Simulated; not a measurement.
## SnSe2/SnSe2 (1T multilayer): band gap by G0W0 on PBE

How far does one-shot GW move the PBE gap of SnSe2/SnSe2 (1T multilayer)?

Method: PBE, then G0W0 on it, plane waves, PAW.

**1. Starting point**

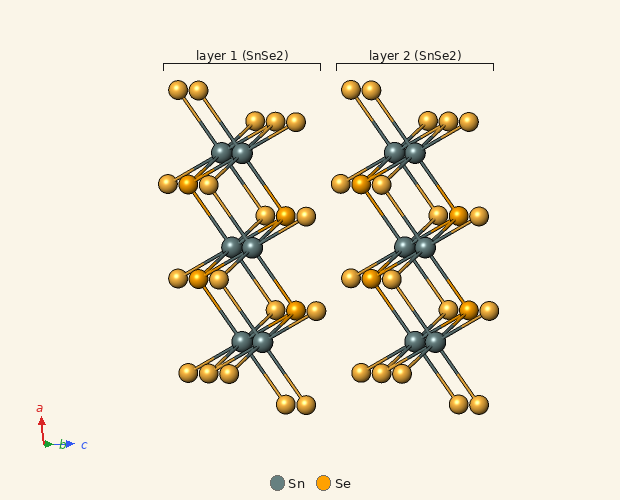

The cell as given, from the side, with the c axis across the page (tin teal, selenium orange). 2×1×1 cells are drawn. Some periodic images of atoms are drawn too.

The cell holds 6 atoms: 2 Sn and 4 Se. Its edges and angles: a = 3.870 Å, b = 3.870 Å, c = 46.000 Å, α = 90.0°, β = 90.0°, γ = 120.0°. It derives from Se2Sn1. Regions: layer 1 (SnSe2), 3 atoms (1 Sn and 2 Se); layer 2 (SnSe2), 3 atoms (1 Sn and 2 Se). Vacuum lies along c.

The start is a generated structure, not a measured one. At the settings of the band run the largest force is still 0.10 eV/Å. The Coulomb interaction is cut off across the vacuum.

**2. Relaxation**

The structure is relaxed first.

This step: DFT, PBE-D3(BJ), plane waves, PAW; PAW set soft_1.

Contents of input.yaml:

```yaml
crystal:
  lattice:
    - [3.87, 0.0, 0.0]
    - [-1.935, 3.3515183126, 0.0]
    - [0.0, 0.0, 46.0]
  atoms:
    - { symbol: Sn, position: [0.0, 0.0, 0.4319565218] }
    - { symbol: Se, position: [0.3333333333, 0.6666666667, 0.4663043478] }
    - { symbol: Se, position: [0.6666666667, 0.3333333333, 0.3976086956] }
    - { symbol: Sn, position: [0.0, 0.0, 0.5680434782] }
    - { symbol: Se, position: [0.3333333333, 0.6666666667, 0.6023913044] }
    - { symbol: Se, position: [0.6666666667, 0.3333333333, 0.5336956522] }
  periodic: [true, true, false]
kpoints:
  mp_grid: { grid: [6, 6, 1] }
hamiltonian:
  xc: pbe
  dispersion: d3bj
  pseudopotentials: { kind: paw, paw: { folder: soft_1 } }
scf:
  occupations: { method: fermi_dirac, width: 0.02 }
relax:
  f_tol: 0.01
  max_steps: 100
  cell: {}
```

On the command line:

```
> dft run input.yaml --threads 3 --pin off --max-ram 92160MiB --backend cuda --events-out ev --progress --plain --runs-dir out --devices 1 --max-vram 13GiB
```

Numbers of over 12 decimals in the logs are rounded to 6 here.

Log:

```text
GPUs: using 1 of 1 available (devices: 1).
Engine: dft, x86_64-unknown-linux-gnu
Pseudopotentials: kind: paw
Pseudopotential: Sn, paw, valence charge 14, recommended cutoff 420 eV (normal), soft_1/Sn.paw
Pseudopotential: Se, paw, valence charge 16, recommended cutoff 420 eV (normal), soft_1/Se.paw
Functional definition: PBE
  parameter kappa = 0.804
  parameter beta = 0.066725
  exchange = pbe_x(kappa = kappa, mu = beta*pi^2/3)
  correlation = pbe_c(beta = beta)
device memory: the entry about to start is reckoned to put 4.9 GiB on a device that reports 45.7 GiB free (of which the cap on the GPU budget leaves the run 13.0 GiB)
GPU FFT provider: cuFFT
GPU libraries: cuBLAS 13.8.2, cuFFT 12.4.0, cuSOLVER 12.3.4
Crystal: 6 atoms, lattice volume = 596.637 Å³
Basis set: ecut = 420 eV, 11769 PW (Γ), exchange–correlation on 54×54×640 points (8 copies of the dense FFT grid, shifted against one another)
Bands: 56, of which v1, the nominal top of the filled ones, is band 46 counted from 1 (45 counted from 0)
Symmetry: 12 space group operations
Space group: P-3m1 (ITA 164), of the structure as read, at distance tolerance 8.4e-5 Å
k-points: 7 of 36
Non-local potential: Sn, projectors of the file, l = 0: 2, l = 1: 2, l = 2: 2, l = 3: 1
Non-local potential: Se, projectors of the file, l = 0: 2, l = 1: 2, l = 2: 3, l = 3: 1
PAW form: soft (Blöchl's): semilocal exchange-correlation on the pseudo side does not see the compensation charge
PAW one-centre angular grid: Sn, 590 points (default); XC on 64 Gauss nodes
PAW one-centre angular grid: Se, 590 points (default); XC on 64 Gauss nodes
Initial density: superposition of atomic densities (neutral atoms: chi_scale 0, normalization atom)
Initial wavefunctions: pseudopotential atomic-orbital guess
GPU buffer pool allocated for 233280 grid points (all kernels)
GPU transforms: local potential and band sums: pruned to the plane-wave sphere, on 25×25×320
Functional: x = pbe(κ = 0.804, μ = 0.219515), c = pbe(β = 0.066725)
iter 1 solved again at ethr=2.28e-3 eV; its pass at ethr=3.10e-3 eV (dr2=2.10e0 eV) is discarded
SCF iter   1: F=—  HF=-33929.254466 eV  |F-HF|=—  |Δ(HF+E_count)|=         —  Δρ=1.52e-2  dr2=2.10e0  ethr=2.28e-3  ⟨swp⟩=1.3  Hψ=2631  notcnv=0
preconditioner: auto → Resta (q_TF=auto, 1.998 Å⁻¹)  ε∞=1.5  [insulator: Δε(μ)=1.041 eV  Ē_g=15.566 eV  σ=0.020 eV  W_gap=1.00  n_scr=94 (ndim 8)  ℏωp=11.0 eV  f_vac=0.717  D(μ)=0.00/eV (n_scr^D=0)  ε∞_Penn≈1.5  vacuum switching on, ρ_ref=1.8e-2 e/Å³]
SCF iter   2: F=—  HF=-33928.728064 eV  |F-HF|=—  |Δ(HF+E_count)|=   5.26e-1  Δρ=6.63e-3  dr2=2.83e-1  ethr=2.28e-3  ⟨swp⟩=4.0  Hψ=746  notcnv=0
SCF iter   3: F=—  HF=-33928.696365 eV  |F-HF|=—  |Δ(HF+E_count)|=   3.17e-2  Δρ=3.43e-3  dr2=6.52e-2  ethr=3.07e-4  ⟨swp⟩=4.0  Hψ=769  notcnv=0  defer=22
SCF iter   4: F=—  HF=-33928.693133 eV  |F-HF|=—  |Δ(HF+E_count)|=   3.23e-3  Δρ=8.98e-4  dr2=6.83e-3  ethr=7.09e-5  ⟨swp⟩=3.3  Hψ=636  notcnv=0  defer=22
SCF iter   5: F=—  HF=-33928.696652 eV  |F-HF|=—  |Δ(HF+E_count)|=   3.52e-3  Δρ=6.67e-4  dr2=3.21e-2  ethr=7.43e-6  ⟨swp⟩=3.7  Hψ=694  notcnv=0  defer=22  recentre
SCF iter   6: F=—  HF=-33928.693473 eV  |F-HF|=—  |Δ(HF+E_count)|=   3.18e-3  Δρ=1.74e-4  dr2=1.30e-4  ethr=7.43e-6  ⟨swp⟩=2.9  Hψ=523  notcnv=0  defer=22
SCF iter   7: F=—  HF=-33928.693376 eV  |F-HF|=—  |Δ(HF+E_count)|=   9.73e-5  Δρ=6.41e-5  dr2=2.74e-5  ethr=1.41e-7  ⟨swp⟩=3.3  Hψ=771  notcnv=0  defer=22
SCF iter   8: F=—  HF=-33928.693616 eV  |F-HF|=—  |Δ(HF+E_count)|=   2.39e-4  Δρ=2.30e-5  dr2=2.22e-6  ethr=2.98e-8  ⟨swp⟩=2.0  Hψ=564  notcnv=0  defer=22
SCF iter   9: F=—  HF=-33928.693618 eV  |F-HF|=—  |Δ(HF+E_count)|=   2.16e-6  Δρ=3.52e-6  dr2=1.16e-7  ethr=2.42e-9  ⟨swp⟩=3.3  Hψ=752  notcnv=0  defer=22
SCF iter  10: F=-33928.693618 eV  HF=-33928.693618 eV  |F-HF|=2.46e-9  |Δ(HF+E_count)|=   4.08e-8  Δρ=1.25e-6  dr2=1.12e-8  ethr=1.09e-10  ⟨swp⟩=6.0  Hψ=1575  notcnv=0
SCF 1 converged in 10 iterations: F = -33928.693618 eV  dr2 = 1.12e-8
  greatest PAW one-centre occupation: 1.000 electrons in one spin orbital (limit 2), on the Se atom at site 5 (counted from 0), in its partial waves of l = 2
relax step   1: F+E_penalty+E_count = -33928.69361782 eV  Δ(F+E_penalty+E_count) = +0.000e0 eV  max|allowed force component| = 1.038e-1 eV/Å  Δτ_max = 0.0000 Å  P = -1.439 N/m  Ω = 596.637 Å³  fix = [c, alpha, beta]  reactions: c -0.000 N/m  (10 SCF iters, dr2 threshold 1.00e-7 eV, accepted)
[...]
relax step   2: F+E_penalty+E_count = -33928.69537260 eV  Δ(F+E_penalty+E_count) = -1.755e-3 eV  max|allowed force component| = 3.283e-1 eV/Å  Δτ_max = 0.1928 Å  P = +0.197 N/m  Ω = 579.289 Å³  energy of the carried Pulay correction = +2.963e-4 eV  fix = [c, alpha, beta]  reactions: c +0.000 N/m  (7 SCF iters, dr2 threshold 6.00e-7 eV, accepted)
[...]
relax step   3: F+E_penalty+E_count = -33928.72046300 eV  Δ(F+E_penalty+E_count) = -2.509e-2 eV  max|allowed force component| = 2.107e-2 eV/Å  Δτ_max = 0.0654 Å  P = -0.179 N/m  Ω = 587.049 Å³  energy of the carried Pulay correction = +1.627e-4 eV  fix = [c, alpha, beta]  reactions: c -0.000 N/m  (7 SCF iters, dr2 threshold 6.00e-7 eV, accepted)
[...]
relax step   4: F+E_penalty+E_count = -33928.72122074 eV  Δ(F+E_penalty+E_count) = -7.577e-4 eV  max|allowed force component| = 9.217e-4 eV/Å  Δτ_max = 0.0364 Å  P = -0.038 N/m  Ω = 587.216 Å³  energy of the carried Pulay correction = +1.598e-4 eV  fix = [c, alpha, beta]  reactions: c -0.000 N/m  (7 SCF iters, dr2 threshold 2.77e-8 eV, accepted)
[...]
relax step   5: F+E_penalty+E_count = -33928.72106148 eV  Δ(F+E_penalty+E_count) = +1.593e-4 eV  max|allowed force component| = 8.885e-4 eV/Å  Δτ_max = 0.0000 Å  P = -0.037 N/m  Ω = 587.216 Å³  fix = [c, alpha, beta]  reactions: c -0.000 N/m  stress off target by 3.75e-2 N/m on what of the cell is left free  SCF on the basis re-selected at this cell (its energy is not comparable with the rows above)  (7 SCF iters)
basis re-selected at this cell: Δ(F+E_penalty+E_count) = +1.593e-4 eV, ΔP = +0.000 N/m vs the last step (what re-selecting the basis moved, of the pressure what is left beyond the Pulay correction that the steps carried, after the strain that the cell walked since its last selection, with what the two solves' SCF thresholds leave and, on support functions, any second-order correction that the steps lacked; it is no m [...]
SCF converged after 7 iterations
Free energy (F): -33928.721061 eV
Harris-Foulkes:  -33928.721061 eV  (|F-HF|=2.84e-10)
Internal energy: -33928.721061 eV  (E = F + TS)
E sigma→0 (E₀):  -33928.721061 eV
Fermi energy:    -5.602332 eV
--- Per-component energies (eV) ---
  E_band       = -3000.918153
  E_kinetic    = 778.945078
  E_local      = -474841.890994  (includes V_loc(G=0)·N_el)
  E_nonlocal   = -1127.213824
  E_hartree    = 237057.765317
  E_xc         = -590.542993
  E_vxc        = -520.181921  (∫ρ·V_xc dr)
  E_paw        = -17263.448980  (= ΣΔE_a)
  E_vpaw       = -1406.106044  (= ΣTr[D̂ρ^β])
  E_aug_tail   = -0.000925  (compensation charges beyond the density's cutoff)
  E_ewald      = 222059.504263
  E_disp       = -1.838003  (pairwise vdW)
  E_smearing   = -0.000000  (= −TS)
  E_closure    = 0.000000  (closes the sum)
  Σ components = -33928.721061   (vs F -33928.721061, Δ=0.00e0)
--- Forces (eV/Å), atoms counted from 1 ---
  atom   1  Sn    -0.00000000    -0.00000000    -0.00084161
  atom   2  Se     0.00000000    -0.00000000    -0.00088848
  atom   3  Se    -0.00000000     0.00000000     0.00028408
  atom   4  Sn     0.00000000     0.00000000     0.00084161
  atom   5  Se     0.00000000    -0.00000000    -0.00028408
  atom   6  Se    -0.00000000     0.00000000     0.00088848
  max |Σ_I F_I| component: 0.00e0 eV/Å
--- 2D stress c σ (N/m, compression-positive) ---
       -0.037478      -0.000000       0.000000
       -0.000000      -0.037478       0.000000
        0.000000       0.000000      -0.000000
  P = ½ c Tr σ = -0.0375 N/m
--- Band table (eV; the first three rows and the last of 7) ---
  k-point 0: bands = [... 42 lower, -6.1673, -6.1673, -6.0454, -6.0454, -4.6883, -3.7971, -2.9252, -2.8128, ... 6 higher]
  k-point 1: bands = [... 42 lower, -7.0866, -6.2046, -6.1463, -5.9430, -3.9455, -3.6412, -2.2195, -1.8520, ... 6 higher]
  k-point 2: bands = [... 42 lower, -6.9739, -6.4545, -6.3969, -6.1033, -4.8551, -4.4767, -1.9290, -1.6811, ... 6 higher]
  k-point 6: bands = [... 42 lower, -7.2704, -7.2704, -6.4694, -6.4694, -4.6052, -3.8527, -1.1437, -1.1437, ... 6 higher]
  the weakly bound empty levels are not read free of the cell's end (no_gap_told)
--- Relaxed structure (4 steps of the walk, 4 accepted, 1 SCFs on fresh bases) ---
  F+E_penalty+E_count = -33928.72106148 eV   max|allowed force component| = 8.885e-4 eV/Å   (the final SCF, on the basis selected at the relaxed cell)
  cell:  # Å, volume = 587.2163 Å³
    - [3.839324, 0, 0]
    - [-1.919662, 3.324953, 0]
    - [0, 0, 46.0]
  atoms:
    - { symbol: Sn, position: [-1.3875962985807044e-18, 0, 0.435111] }
    - { symbol: Se, position: [0.333333, 0.666667, 0.469758] }
    - { symbol: Se, position: [0.666667, 0.333333, 0.400475] }
    - { symbol: Sn, position: [1.3875962985807044e-18, 0, 0.564889] }
    - { symbol: Se, position: [0.333333, 0.666667, 0.599525] }
    - { symbol: Se, position: [0.666667, 0.333333, 0.530242] }
```

It took 21 s on 1 × NVIDIA H100 80GB HBM3 (shared by 6 runs) with 3 threads of AMD EPYC 7R13 (Zen 3), shared host; peak memory 1.1 GiB.

The steps of the relaxation:

```csv
step,energy less that of the first step (eV),largest force component (eV/Å),volume (Å³)
1,0.0000,0.1038,596.64
2,-0.0018,0.3283,579.29
3,-0.0268,0.0211,587.05
4,-0.0276,0.0009,587.22
5*,-0.0274,0.0009,587.22
```

Relaxation steps marked * repeat the geometry before them on a plane-wave basis chosen anew for their cell, so energy and pressure can jump there.

The run keeps the 12 symmetry operations that it works with, so distortions that break them were not tested.

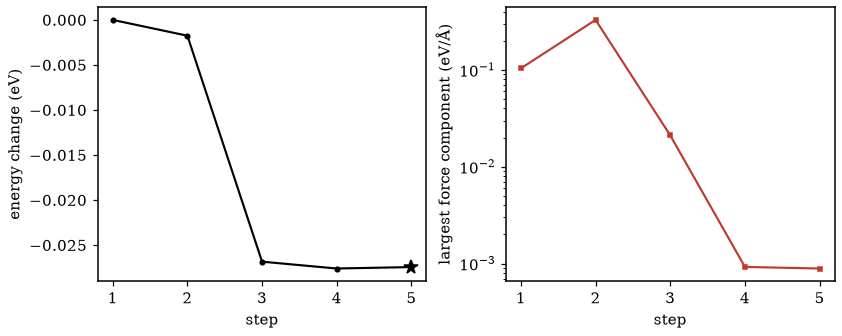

Energy and largest force along the relaxation. Stars mark steps on a basis chosen anew.

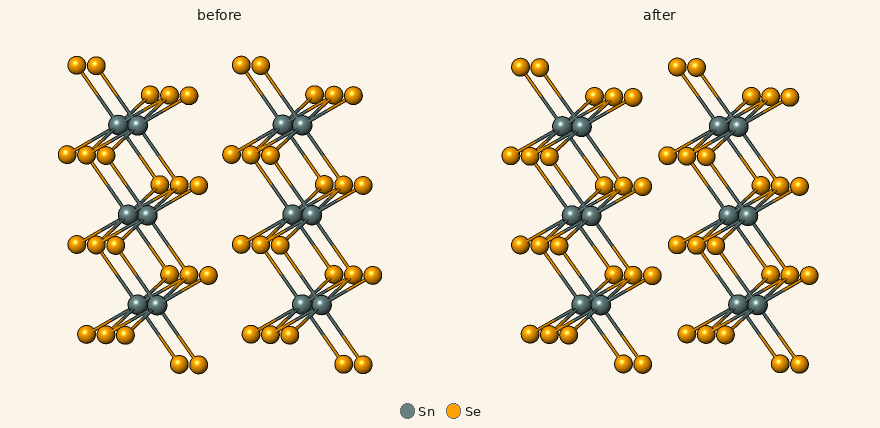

Before and after, at one scale.

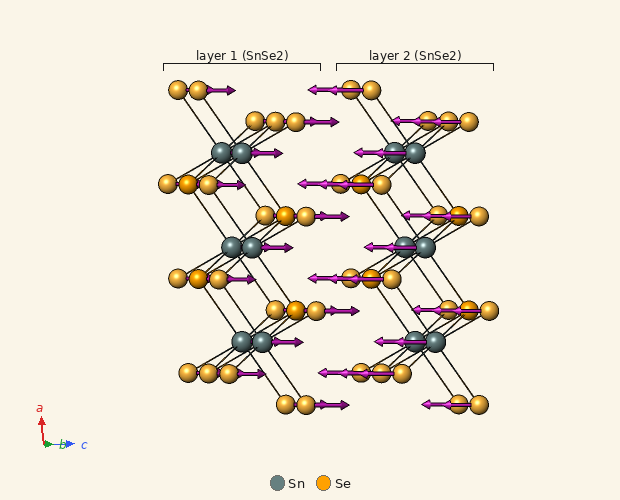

Displacements in the relaxation, exaggerated, measured against the changing cell; the longest in the cell stands for 0.16 Å. 2×1×1 cells are drawn. Some periodic images of atoms are drawn too.

```csv
cell as run,before,after,change
a (Å),3.870,3.839,-0.8 %
b (Å),3.870,3.839,-0.8 %
```

The atoms that moved most (Å, along periodic axes as changes of fractional coordinates times the final cell, across vacuum about the mean position):

```csv
atom,dx,dy,dz,length
Se2,0.000,0.000,0.159,0.159
Se6,0.000,0.000,-0.159,0.159
Sn4,0.000,0.000,-0.145,0.145
Sn1,0.000,0.000,0.145,0.145
Se3,0.000,0.000,0.132,0.132
Se5,0.000,0.000,-0.132,0.132
```

The relaxed structure:

```xyz
6
Lattice="3.8393 0.0000 0.0000 -1.9197 3.3250 0.0000 0.0000 0.0000 46.0000" Properties=species:S:1:pos:R:3
Sn    0.0000    0.0000   20.0151
Se    0.0000    2.2166   21.6089
Se    1.9197    1.1083   18.4218
Sn    0.0000    0.0000   25.9849
Se    0.0000    2.2166   27.5782
Se    1.9197    1.1083   24.3911
```

The program's warnings for this run: band table not solved further.

(Continued in part 2 of 3.)

[Paths, hosts, dates, memory and timing lines, banners, echoed tables and standing remarks are left out of the program output.]

[Logs are printed without paths, hosts, clocks, repeated set-up lines and the standing remarks that a program may print on its own settings, such as how far it seeks lower states.]

[Runs of the session that timed out or met a known fault of the program may be left out.]

[Cells called generated may have been cut or substituted from an entry of the Crystallography Open Database or the Materials Project.]

[Hosts, paths, dates, database ids (printed as entryN), source tags and the programs' standing remarks are cut or masked in the printed files.]
